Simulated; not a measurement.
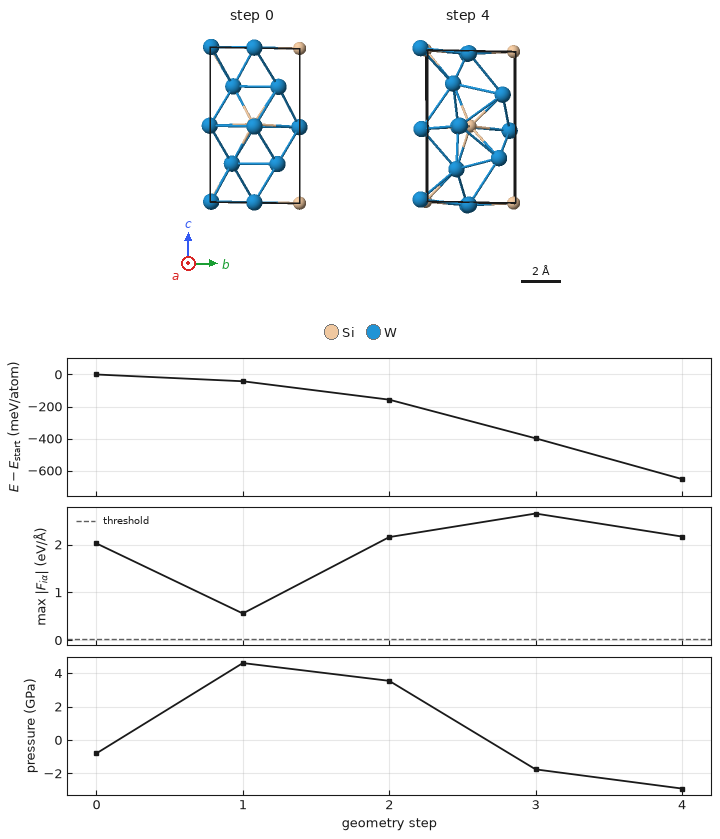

First and last geometry of a relaxation of solid SiW4 (a generated structure, set up in P1) (coarse preliminary run), with the history of the run. Style: ball-and-stick. Shown: the cell of the calculation, along the a axis.

Method: DFT PBE, scalar-relativistic, plane waves, PAW.

Input
```yaml
crystal:
  lattice:
    - [2.8938566652, -2.8582043834, -2.89166911]
    - [-2.832622087, -2.7908879265, 2.8855872314]
    - [-5.5952765032, 0.0551526997, -5.6460540923]
  atoms:
    - { symbol: Si, position: [0.5016226854, 0.4828646762, 0.5067967293] }
    - { symbol: Si, position: [1.0163690725, 0.9991914309, 0.0014857052] }
    - { symbol: W, position: [0.7391751656, 0.7635194837, 0.7512965578] }
    - { symbol: W, position: [0.2594214748, 0.2433888217, 0.2497115998] }
    - { symbol: W, position: [0.4853280577, 1.0124799726, 1.001918902] }
    - { symbol: W, position: [0.9968932972, 0.4960842792, 0.4926108954] }
    - { symbol: W, position: [1.0065349507, 0.4940185945, 0.001934666] }
    - { symbol: W, position: [0.4892787281, -0.0031536257, 0.4929032782] }
    - { symbol: W, position: [0.2471387272, 0.2596007556, 0.7493100533] }
    - { symbol: W, position: [0.7582378408, 0.7520056113, 0.2520316132] }
basis:
  ecutwfc: 420
kpoints:
  mp_grid: { grid: [6, 6, 4] }
hamiltonian:
  xc: pbe
scf:
  occupations: { method: gaussian, width: 0.2 }
  lower_state_search: "off"
output:
  forces: true
  stress: true
  eigenvalues: true
relax:
  adjacent_minimum: "off"
  f_tol: 0.025
  max_steps: 60
  cell: { stress_tol: 0.25 }
```

Launched with:
```bash
dft run input.yaml --threads 1 --pin off --max-ram 2560MiB --backend cpu --events-out ev --progress --plain --runs-dir out
```

Read the history and describe the run.

The run was cut off at its time limit before the relaxation converged, so the last structure is only a point on the way. W6 moves most relative to the cell: 0.60 Å roughly along [−1 −3 0]. Largest moves by element: W 0.60 Å, Si 0.06 Å. Cell: a 4.991 → 4.808 Å (−3.7 %), b 4.913 → 4.789 Å (−2.5 %), c 7.949 → 7.779 Å (−2.1 %), α 90.9° → 91.1°, β 90.0° → 89.3°, γ 110.4° → 108.1°. Volume −6.8 %. Some distances before and after: W3–W6 3.979 → 2.871 Å, W8–W10 3.909 → 2.841 Å, W4–W5 4.085 → 3.149 Å, W6–W10 3.896 → 2.978 Å. New near contacts form, among them: W3–W6 (3.98 → 2.87 Å), W6–W10 (3.90 → 2.98 Å), W8–W10 (3.91 → 2.84 Å). The space group stays P1 (No. 1). After 4 geometry steps the energy has fallen by 653 meV per atom. The largest force component goes from 2 to 2.2 eV/Å. Pressure: −0.80 GPa at the start and −2.90 GPa at the end. The run took 9.6 min on 1 thread of Arm Neoverse V1, with other jobs on the host, peak memory 0.94 GiB.
